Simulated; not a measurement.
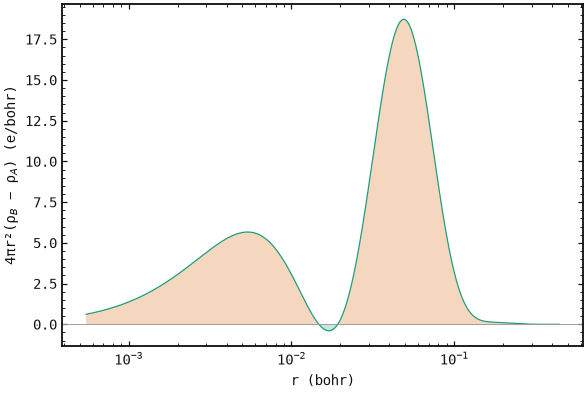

Two charge states of uranium were computed: U⁸²⁺ in [He] 2s1 2p6 3s1 (high spin); U⁸¹⁺ in [Ne] 3s1 (high spin). The calculation used the in-house radial solver at this level: scalar-relativistic Kohn-Sham, r2SCAN, spin-polarised, spherical densities, finite nucleus.

The plot shows the radial density of run B less that of run A; on the logarithmic r axis, areas aren't charges.

### Which run is A and which is B? Where does the charge move?

A is U⁸²⁺ in [He] 2s1 2p6 3s1 (high spin); B is U⁸¹⁺ in [Ne] 3s1 (high spin). B holds 1.0 electrons more than A where the difference is positive (most at r = 0.049 bohr) and hardly less anywhere, a net change of +1. The energy of B less that of A is −29.70 keV.

Run times: two timed runs behind this took 0.05 s of wall time each, on one thread (processor not recorded).
